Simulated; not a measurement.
**CH4AlBrO: density, localisation and related maps**

Input file:

```
crystal:
  periodic: [false, false, false]
  atoms:
    - {symbol: C, position_ang: [0.042769, 1.297718, -0.084415]}
    - {symbol: Al, position_ang: [-0.087690, -0.627205, -0.128493]}
    - {symbol: O, position_ang: [0.530748, -1.567245, 1.131115]}
    - {symbol: Br, position_ang: [-1.071527, -1.701991, -1.863941]}
    - {symbol: H, position_ang: [-0.949644, 1.754608, -0.128842]}
    - {symbol: H, position_ang: [0.541668, 1.640920, 0.824089]}
    - {symbol: H, position_ang: [0.601921, 1.668194, -0.947992]}
    - {symbol: H, position_ang: [0.484057, -2.522100, 1.142780]}
basis:
  gaussian: {orbitals: def2-TZVPP}
hamiltonian: {xc: pbe0, dispersion: d4}
output: {orbitals: {seedname: orbitals}}
```

Launched as:

```sh
dft run in.yaml --threads 4 --pin off --events-out ev --progress --plain --max-ram 10444MiB
```

Geometry: PBE0-D4/def2-TZVP.

The calculation used RKS PBE0-D4/def2-TZVPP.

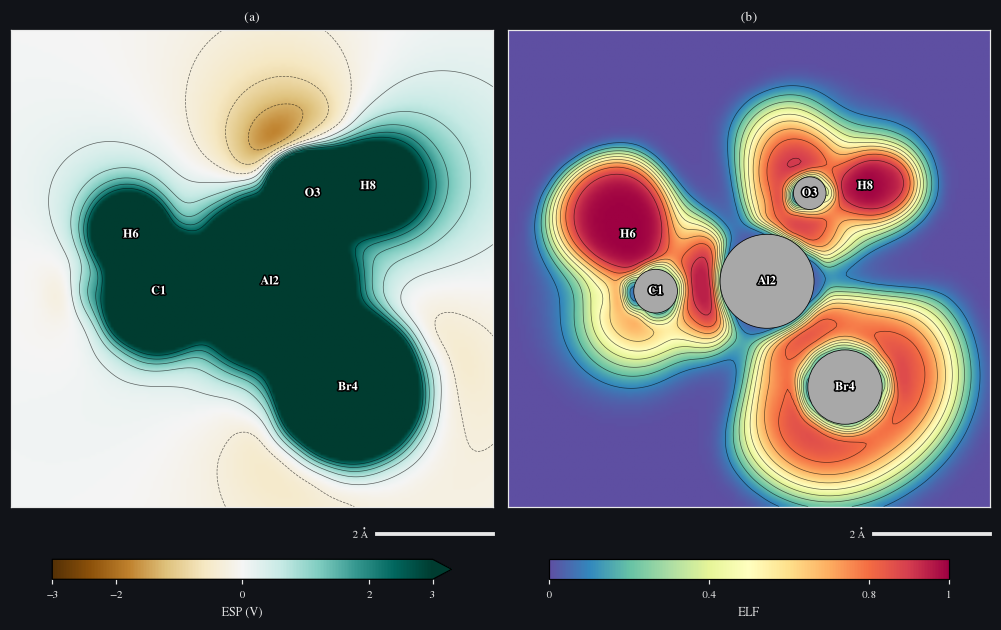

Figure 1. (a) molecular electrostatic potential; (b) ELF on the plane of atoms Al2, O3 and H8. Grey discs cover the atomic cores in the ELF map.

What does the map show?

The section cuts through C, Al, O, Br and H sites.
Al–O (1.69 Å): the ELF peaks at about 0.85 in the valence shell of O, 0.6 Å from its nucleus, and is about 0.50 at the midpoint.
C–Al (1.93 Å): the ELF peaks at about 0.95 in the valence shell of C, 0.7 Å from its nucleus, and is about 0.85 at the midpoint.
Al–Br (2.27 Å): the ELF peaks at about 0.85 in the valence shell of Br, 1.1 Å from its nucleus, and is about 0.85 at the midpoint.
O–H (0.96 Å): the ELF climbs to about 1 towards the hydrogen, as it does in any bond to H; a covalent bond by its length.
C–H (1.09 Å): the ELF climbs to about 1 towards the hydrogen (a covalent bond by its length).
The ELF also peaks beside Br4 and O3, away from the bonds: lone-pair regions.
In this plane, outside the dense part of the molecule, the potential is most negative (−1.8 V) near O3.

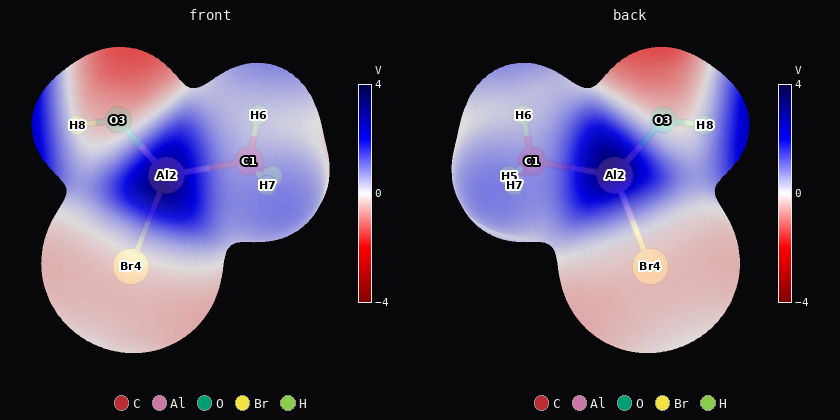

Figure 2. The molecular electrostatic potential painted on the density surface at 0.002 e/bohr³, seen from the front and from behind; the colour scale runs from red (negative) to blue (positive).

Describe the electrostatic potential map.

The most negative region (about −1.3 V) lies over O3, the most positive (about +3.3 V) over Al2. O3 is a likely acceptor of a hydrogen bond.

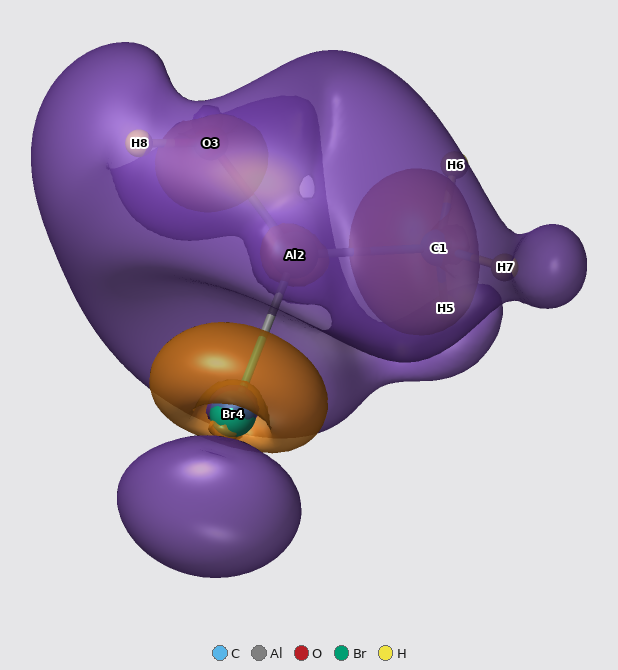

Figure 3. The LUMO at ±0.06 Å⁻³ᐟ² (orange and purple are the two phases), seen at a tilt.

What is the character of this orbital?

It lies mainly on Al2 (about 50 %), Br4 (about 15 %), C1 (about 10 %), O3 (about 10 %) and H8 (about 5 %). Its energy is −0.36 eV.

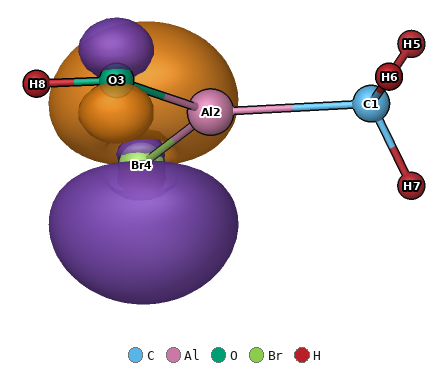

Figure 4. The HOMO−1 at ±0.15 Å⁻³ᐟ² (orange and purple are the two phases), seen from one side.

Where does this orbital lie, and at what energy?

It lies mainly on Br4 (about 85 %); largely a lone pair of Br4. Its energy is −8.59 eV.

A run of the PBE0-D4/def2-TZVPP single point behind this (8 atoms in its input) took 2.1 s of wall time on 4 threads of Arm Neoverse V2. The host was shared, and the program was a development build.
